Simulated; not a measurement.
# CrHg: geometry relaxation (part 1 of 2)

System: CrHg (2 atoms in the cell).
Method: DFT PBE, scalar-relativistic, plane waves, PAW, spin-polarised.

The structure was made by swapping elements on the sites of another compound; it need not be a known phase. It belongs to a series of runs on one base structure; here: rock salt type (Fm-3m, No. 225). Figures and captions count atoms from 1; the log counts them from 0 in places.

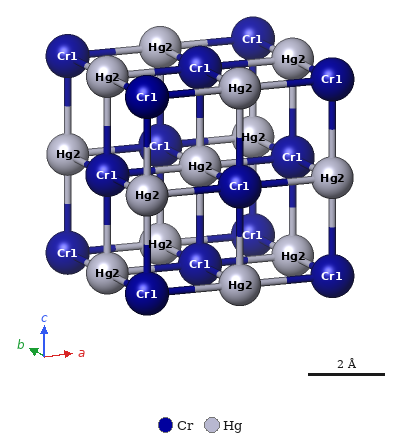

Fig. 1: The structure as given in the input (ball-and-stick view of the cell 4 times as large as that of the calculation, set on its symmetry axes, seen slightly off an axis; atoms are numbered from 1 in the order of the input). Near neighbours in the crystal (not all of them lie inside the picture): Cr has 6 Hg at 2.65 Å; Hg has 6 Cr at 2.65 Å.

Results in brief:

| quantity | value |
| --- | --- |
| outcome | converged |
| space group (tolerance 0.01 Å) | Fm-3m (225) |
| electrons treated | 34 |
| free energy | −17189.6952 eV |
| Fermi energy | 12.567 eV |
| gap on the k-point mesh | none (metallic) |
| net moment of the cell | 4.36 μB |
| integrated absolute moment | 4.37 μB |
| pressure | 0.05 GPa |
| final volume | 44.22 Å³ |
| largest force (length of the vector) at the end | under 0.001 eV/Å |
| final cell | a = 3.969 Å, b = 3.969 Å, c = 3.969 Å, α = 60.00°, β = 60.00°, γ = 60.00° |
| hardware | 1 thread of Intel Xeon (Granite Rapids), 128 GiB of memory available, shared host |
| wall time | 6.2 s |
| peak memory | 0.35 GiB |

Remarks:

Spin–orbit coupling is left out, which matters for Hg.

Input:
```yaml
crystal:
  lattice:
    - [0.0, 2.6534856597, 2.6534856597]
    - [2.6534856597, 0.0, 2.6534856597]
    - [2.6534856597, 2.6534856597, 0.0]
  atoms:
    - { symbol: Cr, position: [0.0, 0.0, 0.0], spin: 3.92 }
    - { symbol: Hg, position: [0.5, 0.5, 0.5] }
basis:
  ecutwfc: 420
kpoints:
  mp_grid: { grid: [6, 6, 6] }
hamiltonian:
  xc: pbe
scf:
  occupations: { method: gaussian, width: 0.1 }
  lower_state_search: "off"
output:
  forces: true
  stress: true
  eigenvalues: true
  populations: true
magnetization:
  spin_polarized: true
relax:
  adjacent_minimum: "off"
  f_tol: 0.04
  max_steps: 70
  cell: { stress_tol: 0.4 }
```

Launched with:
```bash
dft run input.yaml --threads 1 --pin off --max-ram 2560MiB --backend cpu --events-out ev --progress --plain --runs-dir out
```

What the program printed:
```
Engine: dft, x86_64-unknown-linux-gnu
Pseudopotentials: kind: paw
Pseudopotential: Cr, paw, valence charge 14, recommended cutoff 420 eV (normal), Cr.paw
Pseudopotential: Hg, paw, valence charge 20, recommended cutoff 420 eV (normal), Hg.paw
Functional definition: PBE
  parameter kappa = 0.804
  parameter beta = 0.06672455060314922
  exchange = pbe_x(kappa = kappa, mu = beta*pi^2/3)
  correlation = pbe_c(beta = beta)
Crystal: 2 atoms, lattice volume = 37.366 Å³
Basis set: ecut = 420 eV, 725 PW (Γ), exchange–correlation on 54×54×54 points (8 copies of the dense FFT grid, shifted against one another)
Bands: 23, of which v1, the nominal top of the filled ones, is band 17 counted from 1 (16 counted from 0)
Symmetry: 48 space group operations
Space group: Fm-3m (ITA 225), of the structure as read, at distance tolerance 3.3e-5 Å
Magnetic group: BNS 225.116 (UNI 1618), of the structure as read, at distance tolerance 3.3e-5 Å
k-points: 16 of 216
Non-local potential: Cr, projectors of the file, l = 0: 3, l = 1: 2, l = 2: 3, l = 3: 1
Non-local potential: Hg, projectors of the file, l = 0: 3, l = 1: 2, l = 2: 2, l = 3: 1
PAW form: soft (Blöchl's): semilocal exchange-correlation on the pseudo side does not see the compensation charge
PAW one-centre angular grid: Cr, 590 points (default); XC on 64 Gauss nodes
PAW one-centre angular grid: Hg, 590 points (default); XC on 64 Gauss nodes
Initial density: superposition of atomic densities (chi_scale 0.1, normalization cell)
Starting moments: Σ|m| = 3.92 μB on 1 of 2 sites
Initial wavefunctions: pseudopotential atomic-orbital guess
Functional: x = pbe(κ = 0.804, μ = 0.2195149727645171), c = pbe(β = 0.06672455060314922)
SCF iter   1: F=—  HF=-17189.872559 eV  |F-HF|=—  |Δ(HF+E_count)|=         —  Δρ=3.70e-2 (↑3.70e-2 ↓3.57e-2)  dr2=2.08e0  dr2_m=1.17e-2  M=3.876 μB ∫|m|=3.876 μB  β_m=0.30  ethr=3.10e-3  ⟨swp⟩=4.3  Hψ=2695  notcnv=0
preconditioner: auto → none  [insulator: Δε(μ)=0.111 eV  Ē_g=9.604 eV  σ=0.100 eV  W_gap=0.54  n_scr=14 (ndim 8)  ℏωp=25.8 eV  f_vac=0.000  D(μ)=1.15/eV (n_scr^D=8)  ε∞_Penn≈8.2]
SCF iter   2: F=—  HF=-17189.474667 eV  |F-HF|=—  |Δ(HF+E_count)|=   3.98e-1  Δρ=3.89e-2 (↑3.89e-2 ↓1.69e-2)  dr2=4.04e-1  dr2_m=2.15e-1  M=4.175 μB ∫|m|=4.175 μB  β_m=0.30  ethr=3.10e-3  ⟨swp⟩=2.7  Hψ=1592  notcnv=0  defer=33
Mixer restart at iter 2: flushing history
preconditioner: auto → Kerker (q_TF=auto, 2.686 Å⁻¹)  [metal: Δε(μ)=0.030 eV  Ē_g=9.487 eV  σ=0.100 eV  W_gap=0.17  n_scr=14 (ndim 8)  ℏωp=25.8 eV  f_vac=0.000  D(μ)=2.21/eV (n_scr^D=14)]
spin=Collinear: Kerker preconditioning applied to the charge; magnetization (m = ρ↑ − ρ↓) channel mixes plain (no charge-response kernel on spin).
spin-set hold released at iteration 2 (the charge has settled, or the pull on large starting moments outlasts its swing): the magnetisation degrees of freedom join the quasi-Newton model from the next iteration; the mixer history was flushed
SCF iter   3: F=—  HF=-17189.422904 eV  |F-HF|=—  |Δ(HF+E_count)|=   5.18e-2  Δρ=1.38e-2 (↑1.38e-2 ↓1.24e-2)  dr2=8.41e-2  dr2_m=4.21e-2  M=4.065 μB ∫|m|=4.065 μB  β_m=0.39  ethr=1.19e-3  ⟨swp⟩=2.1  Hψ=973  notcnv=0  defer=34
SCF iter   4: F=—  HF=-17189.418497 eV  |F-HF|=—  |Δ(HF+E_count)|=   4.41e-3  Δρ=7.66e-3 (↑7.66e-3 ↓7.23e-3)  dr2=2.57e-2  dr2_m=1.37e-2  M=4.067 μB ∫|m|=4.068 μB  β_m=0.59  ethr=2.47e-4  ⟨swp⟩=1.3  Hψ=872  notcnv=0  defer=34
SCF iter   5: F=—  HF=-17189.417862 eV  |F-HF|=—  |Δ(HF+E_count)|=   6.35e-4  Δρ=1.39e-3 (↑1.39e-3 ↓1.14e-3)  dr2=9.38e-4  dr2_m=2.12e-4  M=4.084 μB ∫|m|=4.088 μB  β_m=0.80  ethr=7.57e-5  ⟨swp⟩=2.1  Hψ=1094  notcnv=0  defer=33
SCF iter   6: F=—  HF=-17189.418225 eV  |F-HF|=—  |Δ(HF+E_count)|=   3.64e-4  Δρ=4.44e-4 (↑4.44e-4 ↓2.42e-4)  dr2=9.48e-5  dr2_m=1.89e-5  M=4.092 μB ∫|m|=4.095 μB  β_m=0.90  ethr=2.76e-6  ⟨swp⟩=2.4  Hψ=1255  notcnv=0  defer=35
SCF iter   7: F=—  HF=-17189.418249 eV  |F-HF|=—  |Δ(HF+E_count)|=   2.39e-5  Δρ=7.96e-5 (↑7.96e-5 ↓6.52e-5)  dr2=6.77e-6  dr2_m=3.15e-7  M=4.092 μB ∫|m|=4.095 μB  β_m=0.95  ethr=2.79e-7  ⟨swp⟩=2.0  Hψ=811  notcnv=0  defer=35
SCF iter   8: F=—  HF=-17189.418252 eV  |F-HF|=—  |Δ(HF+E_count)|=   3.20e-6  Δρ=6.69e-5 (↑6.69e-5 ↓1.99e-5)  dr2=2.44e-6  dr2_m=3.21e-7  M=4.092 μB ∫|m|=4.095 μB  β_m=0.97  ethr=1.99e-8  ⟨swp⟩=2.3  Hψ=986  notcnv=0  defer=35
iter 9 did not close the SCF: its close was put off for a magnetic moment that had not settled (scf_convergence_deferred on its scf_iter line)
SCF iter   9: F=-17189.418252 eV  HF=-17189.418252 eV  |F-HF|=2.95e-8  |Δ(HF+E_count)|=   2.32e-7  Δρ=1.73e-5 (↑1.73e-5 ↓5.79e-6)  dr2=7.34e-8  dr2_m=3.45e-8  M=4.093 μB ∫|m|=4.096 μB  β_m=0.99  ethr=2.94e-10  ⟨swp⟩=5.2  Hψ=2719  notcnv=0
SCF iter  10: F=-17189.418252 eV  HF=-17189.418252 eV  |F-HF|=8.20e-9  |Δ(HF+E_count)|=   9.88e-9  Δρ=5.11e-6 (↑5.11e-6 ↓2.09e-6)  dr2=1.07e-8  dr2_m=2.25e-9  M=4.093 μB ∫|m|=4.096 μB  ethr=2.16e-10  ⟨swp⟩=2.0  Hψ=2138  notcnv=0
SCF 1 converged in 10 iterations: F = -17189.418252 eV  dr2 = 1.07e-8
  greatest PAW one-centre occupation: 1.000 electrons in one spin orbital (limit 2), on the Hg atom at site 1 (counted from 0), in its partial waves of l = 0
relax step   1: F+E_penalty+E_count = -17189.41825222 eV  Δ(F+E_penalty+E_count) = +0.000e0 eV  max|allowed force component| = 4.260e-29 eV/Å  Δτ_max = 0.0000 Å  P = +14.411 GPa  Ω = 37.366 Å³  (10 SCF iters, dr2 threshold 1.00e-7 eV, accepted)
Crystal: 2 atoms, lattice volume = 43.102 Å³
Basis set: ecut = 420 eV, 869 PW (Γ), exchange–correlation on 54×54×54 points (8 copies of the dense FFT grid, shifted against one another)
Initial density: handed on by an earlier stage of this run
Starting moments: Σ|m| = 3.92 μB on 1 of 2 sites; this step starts from the density that it was given
Initial wavefunctions: those handed on with the density
iter 1 solved again at ethr=1.57e-4 eV; its pass at ethr=3.10e-3 eV (dr2=5.32e-2 eV) is discarded
SCF iter   1: F=—  HF=-17189.685829 eV  |F-HF|=—  |Δ(HF+E_count)|=         —  Δρ=1.68e-2 (↑1.68e-2 ↓1.09e-2)  dr2=5.60e-2  dr2_m=6.86e-2  M=4.361 μB ∫|m|=4.365 μB  β_m=0.30  ethr=1.57e-4  ⟨swp⟩=1.0  Hψ=3739  notcnv=0
preconditioner: auto → none  [insulator: Δε(μ)=0.227 eV  Ē_g=9.245 eV  σ=0.100 eV  W_gap=0.52  n_scr=14 (ndim 8)  ℏωp=24.0 eV  f_vac=0.000  D(μ)=0.84/eV (n_scr^D=0)  ε∞_Penn≈7.7]
SCF iter   2: F=—  HF=-17189.679426 eV  |F-HF|=—  |Δ(HF+E_count)|=   6.40e-3  Δρ=8.12e-3 (↑7.07e-3 ↓8.12e-3)  dr2=6.09e-3  dr2_m=2.15e-2  M=4.360 μB ∫|m|=4.362 μB  β_m=0.40  ethr=1.57e-4  ⟨swp⟩=2.1  Hψ=1160  notcnv=0
SCF iter   3: F=—  HF=-17189.686087 eV  |F-HF|=—  |Δ(HF+E_count)|=   6.66e-3  Δρ=7.73e-3 (↑7.73e-3 ↓3.07e-3)  dr2=1.29e-2  dr2_m=1.10e-2  M=4.361 μB ∫|m|=4.365 μB  β_m=0.39  ethr=1.79e-5  ⟨swp⟩=2.0  Hψ=1324  notcnv=0
SCF iter   4: F=—  HF=-17189.685415 eV  |F-HF|=—  |Δ(HF+E_count)|=   6.72e-4  Δρ=1.58e-3 (↑8.99e-4 ↓1.58e-3)  dr2=3.29e-4  dr2_m=5.66e-4  M=4.361 μB ∫|m|=4.363 μB  β_m=0.41  ethr=1.79e-5  ⟨swp⟩=2.0  Hψ=1237  notcnv=0
SCF iter   5: F=—  HF=-17189.685692 eV  |F-HF|=—  |Δ(HF+E_count)|=   2.77e-4  Δρ=1.62e-4 (↑1.62e-4 ↓1.29e-4)  dr2=8.08e-6  dr2_m=5.25e-6  M=4.361 μB ∫|m|=4.363 μB  β_m=0.66  ethr=9.68e-7  ⟨swp⟩=2.1  Hψ=1140  notcnv=0
SCF iter   6: F=—  HF=-17189.685678 eV  |F-HF|=—  |Δ(HF+E_count)|=   1.36e-5  Δρ=2.46e-5 (↑2.46e-5 ↓1.29e-5)  dr2=3.02e-7  dr2_m=9.98e-8  M=4.361 μB ∫|m|=4.363 μB  β_m=0.80  ethr=2.38e-8  ⟨swp⟩=2.0  Hψ=1226  notcnv=0
iter 7 did not close the SCF: its close was put off until two iterations running show no level that it waits for move by more than its bar (scf_convergence_deferred on its scf_iter line)
SCF iter   7: F=-17189.685679 eV  HF=-17189.685679 eV  |F-HF|=3.43e-8  |Δ(HF+E_count)|=   3.06e-7  Δρ=4.77e-6 (↑4.77e-6 ↓4.01e-6)  dr2=1.34e-9  dr2_m=7.04e-9  M=4.361 μB ∫|m|=4.363 μB  β_m=0.86  ethr=5.88e-10  ⟨swp⟩=6.0  Hψ=2799  notcnv=0
iter 8 did not close the SCF: its close was put off until two iterations running show no level that it waits for move by more than its bar (scf_convergence_deferred on its scf_iter line)
SCF iter   8: F=-17189.685679 eV  HF=-17189.685679 eV  |F-HF|=1.57e-9  |Δ(HF+E_count)|=   4.33e-8  Δρ=9.79e-7 (↑9.79e-7 ↓7.96e-7)  dr2=9.39e-11  dr2_m=2.78e-10  M=4.361 μB ∫|m|=4.363 μB  β_m=0.91  ethr=3.96e-12  ⟨swp⟩=1.1  Hψ=2161  notcnv=0
SCF iter   9: F=-17189.685679 eV  HF=-17189.685679 eV  |F-HF|=2.91e-11  |Δ(HF+E_count)|=   2.11e-9  Δρ=2.06e-7 (↑2.06e-7 ↓1.18e-7)  dr2=1.48e-11  dr2_m=8.09e-12  M=4.361 μB ∫|m|=4.363 μB  ethr=1.00e-12  ⟨swp⟩=1.1  Hψ=1916  notcnv=0
SCF 2 converged in 9 iterations: F = -17189.685679 eV  dr2 = 1.48e-11
relax step   2: F+E_penalty+E_count = -17189.68567869 eV  Δ(F+E_penalty+E_count) = -2.674e-1 eV  max|allowed force component| = 2.143e-29 eV/Å  Δτ_max = 0.0000 Å  P = +1.549 GPa  Ω = 43.102 Å³  energy of the carried Pulay correction = -1.708e-3 eV  (9 SCF iters, dr2 threshold 2.00e-7 eV, accepted)
Crystal: 2 atoms, lattice volume = 43.913 Å³
iter 1 solved again at ethr=1.58e-6 eV; its pass at ethr=3.10e-3 eV (dr2=5.37e-4 eV) is discarded
SCF iter   1: F=—  HF=-17189.689931 eV  |F-HF|=—  |Δ(HF+E_count)|=         —  Δρ=1.04e-3 (↑1.04e-3 ↓9.06e-4)  dr2=5.82e-4  dr2_m=2.89e-4  M=4.362 μB ∫|m|=4.365 μB  β_m=0.30  ethr=1.58e-6  ⟨swp⟩=1.4  Hψ=3797  notcnv=0
preconditioner: auto → none  [insulator: Δε(μ)=0.302 eV  Ē_g=9.147 eV  σ=0.100 eV  W_gap=0.53  n_scr=14 (ndim 8)  ℏωp=23.8 eV  f_vac=0.000  D(μ)=0.87/eV (n_scr^D=0)  ε∞_Penn≈7.8]
SCF iter   2: F=—  HF=-17189.689851 eV  |F-HF|=—  |Δ(HF+E_count)|=   8.07e-5  Δρ=7.21e-4 (↑7.21e-4 ↓5.33e-4)  dr2=7.21e-5  dr2_m=1.46e-4  M=4.362 μB ∫|m|=4.365 μB  β_m=0.42  ethr=1.58e-6  ⟨swp⟩=2.0  Hψ=904  notcnv=0
SCF iter   3: F=—  HF=-17189.689900 eV  |F-HF|=—  |Δ(HF+E_count)|=   4.92e-5  Δρ=2.72e-4 (↑1.69e-4 ↓2.72e-4)  dr2=1.97e-5  dr2_m=1.57e-5  M=4.362 μB ∫|m|=4.365 μB  β_m=0.45  ethr=2.12e-7  ⟨swp⟩=2.1  Hψ=1072  notcnv=0
SCF iter   4: F=—  HF=-17189.689917 eV  |F-HF|=—  |Δ(HF+E_count)|=   1.69e-5  Δρ=3.20e-4 (↑3.20e-4 ↓8.36e-5)  dr2=3.21e-5  dr2_m=1.51e-5  M=4.362 μB ∫|m|=4.365 μB  β_m=0.45  ethr=5.80e-8  ⟨swp⟩=2.0  Hψ=1182  notcnv=0
iter 5 did not close the SCF: its close was put off for a magnetic moment that had not settled (scf_convergence_deferred on its scf_iter line)
SCF iter   5: F=-17189.689916 eV  HF=-17189.689916 eV  |F-HF|=1.05e-7  |Δ(HF+E_count)|=   9.06e-7  Δρ=1.80e-5 (↑1.80e-5 ↓1.53e-5)  dr2=7.62e-8  dr2_m=8.10e-8  M=4.362 μB ∫|m|=4.365 μB  β_m=0.70  ethr=5.88e-10  ⟨swp⟩=3.9  Hψ=3365  notcnv=0
SCF iter   6: F=-17189.689916 eV  HF=-17189.689916 eV  |F-HF|=6.44e-10  |Δ(HF+E_count)|=   1.47e-7  Δρ=3.36e-6 (↑3.36e-6 ↓1.89e-6)  dr2=4.87e-9  dr2_m=2.10e-9  M=4.362 μB ∫|m|=4.365 μB  ethr=2.24e-10  ⟨swp⟩=2.0  Hψ=2211  notcnv=0
SCF 3 converged in 6 iterations: F = -17189.689916 eV  dr2 = 4.87e-9
relax step   3: F+E_penalty+E_count = -17189.68991592 eV  Δ(F+E_penalty+E_count) = -4.237e-3 eV  max|allowed force component| = 1.699e-28 eV/Å  Δτ_max = 0.0000 Å  P = +0.235 GPa  Ω = 43.913 Å³  energy of the carried Pulay correction = -1.930e-3 eV  (6 SCF iters, dr2 threshold 2.00e-7 eV, accepted)
Initial wavefunctions: pseudopotential atomic-orbital guess (no wavefunctions were taken with the density)
iter 1 solved again at ethr=8.53e-8 eV; its pass at ethr=3.10e-3 eV (dr2=2.90e-5 eV) is discarded
SCF iter   1: F=—  HF=-17189.692890 eV  |F-HF|=—  |Δ(HF+E_count)|=         —  Δρ=4.99e-4 (↑4.99e-4 ↓3.12e-4)  dr2=9.88e-6  dr2_m=8.53e-6  M=4.362 μB ∫|m|=4.365 μB  β_m=0.30  ethr=8.53e-8  ⟨swp⟩=3.0  Hψ=4709  notcnv=0
preconditioner: auto → none  [insulator: Δε(μ)=0.295 eV  Ē_g=9.134 eV  σ=0.100 eV  W_gap=0.53  n_scr=14 (ndim 8)  ℏωp=23.8 eV  f_vac=0.000  D(μ)=0.86/eV (n_scr^D=0)  ε∞_Penn≈7.8]
SCF iter   2: F=—  HF=-17189.693822 eV  |F-HF|=—  |Δ(HF+E_count)|=   9.33e-4  Δρ=3.97e-4 (↑3.97e-4 ↓2.26e-4)  dr2=2.40e-5  dr2_m=6.16e-6  M=4.362 μB ∫|m|=4.365 μB  β_m=0.54  ethr=2.91e-8  ⟨swp⟩=2.0  Hψ=1237  notcnv=0
SCF iter   3: F=—  HF=-17189.694643 eV  |F-HF|=—  |Δ(HF+E_count)|=   8.20e-4  Δρ=3.39e-4 (↑3.39e-4 ↓9.46e-5)  dr2=7.51e-5  dr2_m=7.62e-6  M=4.362 μB ∫|m|=4.365 μB  β_m=0.54  ethr=2.91e-8  ⟨swp⟩=2.0  Hψ=1243  notcnv=0
SCF iter   4: F=—  HF=-17189.694731 eV  |F-HF|=—  |Δ(HF+E_count)|=   8.85e-5  Δρ=1.62e-5 (↑1.62e-5 ↓1.62e-5)  dr2=2.46e-7  dr2_m=1.51e-8  M=4.362 μB ∫|m|=4.365 μB  β_m=0.51  ethr=2.91e-8  ⟨swp⟩=2.0  Hψ=1243  notcnv=0
SCF iter   5: F=—  HF=-17189.694717 eV  |F-HF|=—  |Δ(HF+E_count)|=   1.40e-5  Δρ=6.59e-6 (↑6.59e-6 ↓5.46e-6)  dr2=2.28e-8  dr2_m=6.94e-9  M=4.362 μB ∫|m|=4.365 μB  β_m=0.59  ethr=7.23e-10  ⟨swp⟩=2.2  Hψ=1102  notcnv=0
SCF iter   6: F=—  HF=-17189.694717 eV  |F-HF|=—  |Δ(HF+E_count)|=   1.53e-7  Δρ=2.08e-6 (↑2.08e-6 ↓1.11e-6)  dr2=1.52e-9  dr2_m=7.97e-10  M=4.362 μB ∫|m|=4.365 μB  β_m=0.76  ethr=6.70e-11  ⟨swp⟩=2.0  Hψ=1061  notcnv=0
SCF iter   7: F=-17189.694717 eV  HF=-17189.694717 eV  |F-HF|=1.89e-10  |Δ(HF+E_count)|=   3.11e-9  Δρ=7.76e-7 (↑7.76e-7 ↓1.34e-7)  dr2=2.58e-10  dr2_m=7.05e-11  M=4.362 μB ∫|m|=4.365 μB  ethr=3.76e-12  ⟨swp⟩=3.6  Hψ=1979  notcnv=0
SCF 4 converged in 7 iterations: F = -17189.694717 eV  dr2 = 2.58e-10
```
